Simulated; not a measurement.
# Geometry relaxation of GeH2Cl3OF (part 2 of 2)

GeH2Cl3OF; RKS PBE-D4/def2-SVP. The input holds or restrains some coordinates. It belongs to a series of runs on one base structure; here: pulled along the bonds that form and break, towards end B.

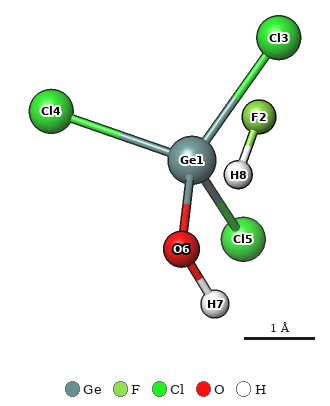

*The geometry at step 12 of the log (ball-and-stick view, seen at an oblique angle; atoms are numbered from 1 in the order of the input).*

## Trajectory as extended XYZ, continued
```
8
Properties=species:S:1:pos:R:3:forces:R:3 step=6 energy=-98835.04193
Ge   -0.4829    0.0511   -0.4850    0.3307  -0.0632  -0.0544
F    -0.0067   -0.0464    2.3472   -0.9696   0.0861   0.0724
Cl    1.7004   -0.0206   -0.4865   -0.2800  -0.0213   0.3774
Cl   -0.7064    2.1066   -1.1626   -0.0349  -0.2576  -0.2982
Cl   -0.8091   -2.0158   -1.2131   -0.0590   0.3365  -0.3547
O    -1.9831    0.0672    0.4984   -0.0245   0.1069   0.5944
H    -2.4128   -0.7999    0.3474    0.0691  -0.1461   0.0814
H    -0.9609    0.0281    2.4456    0.9683  -0.0413  -0.4184
8
Properties=species:S:1:pos:R:3:forces:R:3 step=7 energy=-98835.25994
Ge   -0.5070    0.0572   -0.4795    0.4281  -0.1057  -0.4096
F     0.0220   -0.0469    2.3504   -0.4428   0.0397   0.0878
Cl    1.6636   -0.0345   -0.3094   -0.3090  -0.0159   0.2940
Cl   -0.7144    2.0597   -1.2967   -0.0606  -0.3271  -0.1733
Cl   -0.8466   -1.9348   -1.3847   -0.0355   0.4490  -0.1717
O    -1.9885    0.0676    0.5214   -0.1792  -0.4614   0.6053
H    -2.3735   -0.8433    0.4429    0.2323   0.4148   0.0643
H    -0.9171    0.0455    2.4470    0.3666   0.0066  -0.2967
8
Properties=species:S:1:pos:R:3:forces:R:3 step=8 energy=-98835.42455
Ge   -0.5140    0.0495   -0.4765    0.2859  -0.0821  -0.5208
F     0.0386   -0.0399    2.3554   -0.0901   0.0122   0.2090
Cl    1.6257   -0.0548   -0.1720   -0.1664  -0.0092   0.2006
Cl   -0.7376    1.9797   -1.4167   -0.0425  -0.1572  -0.1127
Cl   -0.8689   -1.8263   -1.5511   -0.0392   0.2466  -0.1148
O    -1.9638    0.0484    0.5652   -0.1457  -0.3775   0.5758
H    -2.3552   -0.8578    0.5012    0.1906   0.3410   0.0213
H    -0.8863    0.0716    2.4858    0.0074   0.0262  -0.2584
8
Properties=species:S:1:pos:R:3:forces:R:3 step=9 energy=-98835.50363
Ge   -0.5191    0.0352   -0.4813    0.1893  -0.0575  -0.6009
F     0.0545   -0.0126    2.3558    0.3415  -0.0189   0.3521
Cl    1.5866   -0.0764   -0.0324   -0.1099  -0.0319  -0.0312
Cl   -0.7608    1.9058   -1.5196    0.0051  -0.0418  -0.0062
Cl   -0.9064   -1.7237   -1.7126    0.0234   0.1350   0.0165
O    -1.9242    0.0135    0.6157   -0.0877  -0.1450   0.4491
H    -2.3398   -0.8726    0.5302    0.0657   0.1021  -0.0039
H    -0.8523    0.1012    2.5357   -0.4275   0.0580  -0.1754
8
Properties=species:S:1:pos:R:3:forces:R:3 step=10 energy=-98835.53543
Ge   -0.5233    0.0120   -0.4726    0.1099  -0.0851  -0.6255
F     0.0588    0.1341    2.3633    0.4238   0.1030   0.3248
Cl    1.5664   -0.1932   -0.0215   -0.0018  -0.0357  -0.0091
Cl   -0.7451    1.9140   -1.4548    0.0054  -0.0188   0.0826
Cl   -0.9392   -1.6462   -1.8250   -0.0043   0.0693   0.0017
O    -1.9017   -0.0929    0.6510   -0.0789  -0.0893   0.3757
H    -2.3306   -0.9602    0.4860    0.0300   0.0736   0.0072
H    -0.8468    0.2027    2.5648   -0.4842  -0.0169  -0.1573
8
Properties=species:S:1:pos:R:3:forces:R:3 step=11 energy=-98835.54626 accepted=F
Ge   -0.5229   -0.0159   -0.4755    0.1843   0.0653  -0.6019
F     0.0630    0.3259    2.3459   -1.3133  -0.1582   0.7090
Cl    1.5645   -0.2527   -0.0205   -0.0492  -0.1058  -0.0062
Cl   -0.7215    1.9182   -1.3978    0.0020  -0.0411   0.0623
Cl   -0.9632   -1.6268   -1.8804    0.0059   0.1025   0.0558
O    -1.8914   -0.1266    0.6580   -0.0894  -0.2584   0.4312
H    -2.3351   -0.9836    0.4785    0.0009   0.0811  -0.0139
H    -0.8548    0.1318    2.5833    1.2587   0.3146  -0.6364
8
Properties=species:S:1:pos:R:3:forces:R:3 step=12 energy=-98835.55573
Ge   -0.5219   -0.0089   -0.4735    0.1462   0.0337  -0.5933
F     0.0597    0.2275    2.3540    0.0820   0.1408   0.3786
Cl    1.5666   -0.2273   -0.0213   -0.0156  -0.0846  -0.0095
Cl   -0.7343    1.9155   -1.4116    0.0072  -0.0148   0.0584
Cl   -0.9530   -1.6322   -1.8605   -0.0003   0.0576   0.0104
O    -1.8951   -0.1165    0.6546   -0.0743  -0.1508   0.4073
H    -2.3321   -0.9770    0.4813   -0.0082   0.0397  -0.0018
H    -0.8514    0.1892    2.5684   -0.1370  -0.0217  -0.2500
8
Properties=species:S:1:pos:R:3:forces:R:3 step=13 energy=-98835.58854
Ge   -0.5224   -0.0264   -0.4702    0.1496   0.0079  -0.5690
F     0.0610    0.3271    2.3451   -0.1776   0.1593   0.3858
Cl    1.5595   -0.3008   -0.0158   -0.0382  -0.0844  -0.0116
Cl   -0.7257    1.9276   -1.3452    0.0205  -0.0261   0.0722
Cl   -0.9717   -1.5958   -1.9163    0.0026   0.0842   0.0262
O    -1.8839   -0.1772    0.6667   -0.0569  -0.1522   0.4059
H    -2.3273   -1.0274    0.4624   -0.0115   0.0367  -0.0004
H    -0.8510    0.2432    2.5648    0.1116  -0.0254  -0.3091
8
Properties=species:S:1:pos:R:3:forces:R:3 step=14 energy=-98835.62958
Ge   -0.5256   -0.0366   -0.4643    0.1650  -0.0452  -0.5248
F     0.0563    0.4725    2.3290   -0.5493   0.0384   0.4034
Cl    1.5461   -0.3793   -0.0064   -0.0594  -0.0621   0.0106
Cl   -0.7114    1.9391   -1.2898    0.0220  -0.0397   0.0908
Cl   -0.9868   -1.5589   -1.9580   -0.0138   0.0964   0.0111
O    -1.8726   -0.2390    0.6821   -0.0342  -0.1548   0.4317
H    -2.3334   -1.0689    0.4351    0.0129   0.0586  -0.0085
H    -0.8343    0.2414    2.5638    0.4568   0.1082  -0.4143
8
Properties=species:S:1:pos:R:3:forces:R:3 step=15 energy=-98835.71968
Ge   -0.5287   -0.0823   -0.4607    0.1430  -0.0534  -0.2831
F     0.0454    0.6649    2.2752   -0.3241   0.1116   0.2270
Cl    1.5112   -0.5355    0.0277   -0.0203  -0.0685  -0.0292
Cl   -0.6889    1.9542   -1.1150    0.0190  -0.0310   0.0423
Cl   -1.0326   -1.4608   -2.0724   -0.0095   0.1119   0.0033
O    -1.8232   -0.3973    0.7222    0.0842   0.0279   0.3480
H    -2.3180   -1.1732    0.3938   -0.0880  -0.0781  -0.0071
H    -0.8268    0.4003    2.5206    0.1957  -0.0204  -0.3012
8
Properties=species:S:1:pos:R:3:forces:R:3 step=16 energy=-98835.76833
Ge   -0.5145   -0.1197   -0.4415    0.0383   0.1035  -0.3442
F    -0.0167    0.8453    2.2355   -0.2324  -0.0216   0.1319
Cl    1.5124   -0.6356    0.0244   -0.0183  -0.0551   0.0575
Cl   -0.6668    1.9333   -1.0433    0.0468  -0.0040   0.0706
Cl   -1.0667   -1.3679   -2.1383    0.0054   0.0232   0.0307
O    -1.7864   -0.4825    0.7508    0.0362  -0.1089   0.3107
H    -2.3166   -1.2191    0.3810   -0.0096   0.0277   0.0470
H    -0.8063    0.4164    2.5227    0.1336   0.0352  -0.3042
8
Properties=species:S:1:pos:R:3:forces:R:3 step=17 energy=-98835.80031
Ge   -0.5288   -0.1580   -0.4512    0.1662   0.0917  -0.2313
F    -0.0829    1.0114    2.1459    0.3199   0.2543  -0.0690
Cl    1.4578   -0.7902    0.0472    0.0338  -0.0141   0.0143
Cl   -0.6191    1.9358   -0.9020   -0.0042  -0.0219   0.0337
Cl   -1.0676   -1.2213   -2.2684   -0.0605  -0.0037   0.1186
O    -1.7181   -0.6043    0.7938   -0.0263   0.0725   0.2748
H    -2.2890   -1.3271    0.4721   -0.0411  -0.0627  -0.0802
H    -0.8137    0.5240    2.4539   -0.3878  -0.3161  -0.0610
```

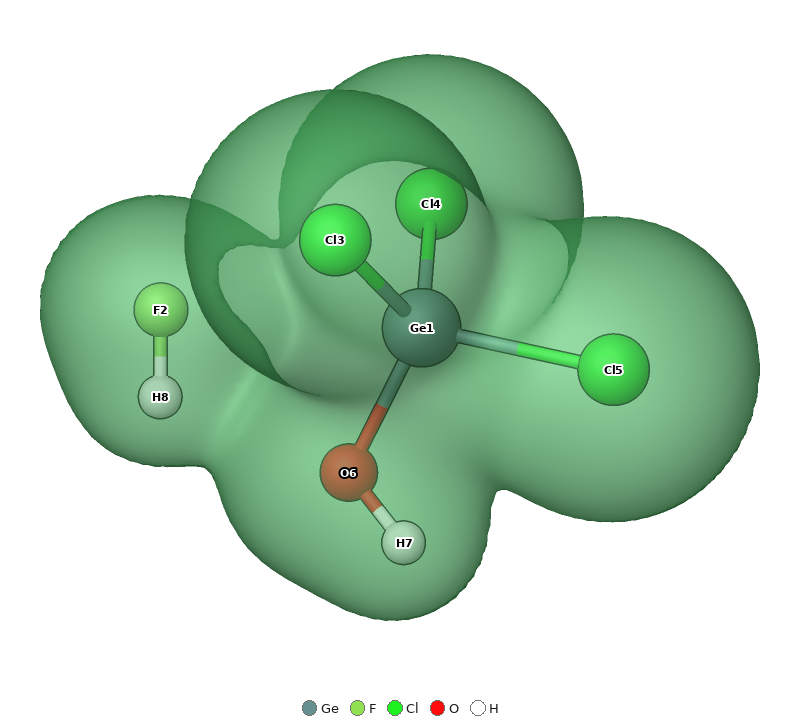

*Isosurface of the total electron density at 0.05 e/Å³ (green), seen at a tilt.*

At this value the surface is in one piece. On the grid the lowest density along these lines, outside the cores, is 0.09 e/Å³ (Ge···F, 2.88 Å), 0.94 e/Å³ (Ge–O, 1.78 Å), 0.7 e/Å³ (Ge–Cl, 2.14 Å) and 2.3 e/Å³ (F–H, 0.93 Å).

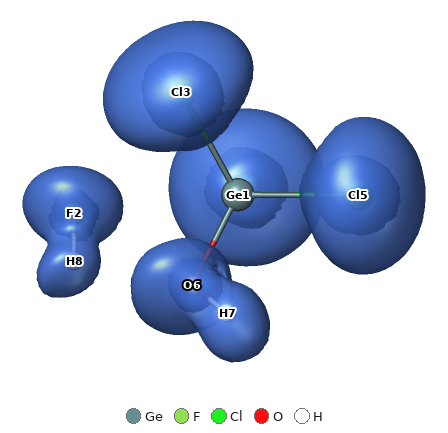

*Isosurface of the electron localisation function at 0.75 (blue), seen at a tilt. Only the valence region is drawn (cores and ρ < 0.01 e/Å³ removed).*

Values along some short contacts: Ge1···F2 (2.88 Å): the ELF is only about 0.05 between them. Ge–O (1.78 Å): the ELF peaks at about 0.85 in the valence shell of O, 0.6 Å from its nucleus, and is about 0.35 at the midpoint.

This output came from the following input.

## The input
```yaml
crystal:
  periodic: [false, false, false]
  atoms:
    - { symbol: Ge, position_ang: [0.0, 0.0, 0.0] }
    - { symbol: F, position_ang: [0.0, 0.0, 2.03] }
    - { symbol: Cl, position_ang: [2.0935, 0.0, -0.7393] }
    - { symbol: Cl, position_ang: [-1.0456, 1.8115, -0.7393] }
    - { symbol: Cl, position_ang: [-1.0456, -1.8115, -0.7393] }
    - { symbol: O, position_ang: [-1.9644, 0.0, 0.6527] }
    - { symbol: H, position_ang: [-2.5095, -0.6297, 0.0813] }
    - { symbol: H, position_ang: [-1.1899, 0.0, 1.7453] }
basis:
  gaussian: { orbitals: def2-SVP }
hamiltonian:
  xc: pbe
  dispersion: d4
relax:
  f_tol: 0.15
  max_steps: 25
  restrain:
    - { distance: [0, 5], at: 1.77, k: 30.0 }
    - { distance: [7, 1], at: 0.92, k: 30.0 }
    - { distance: [0, 1], at: 2.88, k: 30.0 }
    - { distance: [7, 5], at: 2.21, k: 30.0 }
output:
  orbitals: {}
```

Command:
```bash
dft run input.yaml --threads 4 --pin off --max-ram 5120MiB --backend cpu --events-out ev --progress --plain --runs-dir out
```

## Key numbers

| quantity | value |
| --- | --- |
| outcome | converged under the restraints of the input |
| total energy | −98835.8003 eV |
| mean-field energy | −98835.5168 eV |
| largest force (length of the vector) at the end, held atoms and coordinates included | 0.504 eV/Å |
| hardware | 4 threads of Arm Neoverse V2, 24 GiB of memory available, shared host |
| wall time | 28 s (CPU time 1.7 min) |
| peak memory | 0.2 GiB |
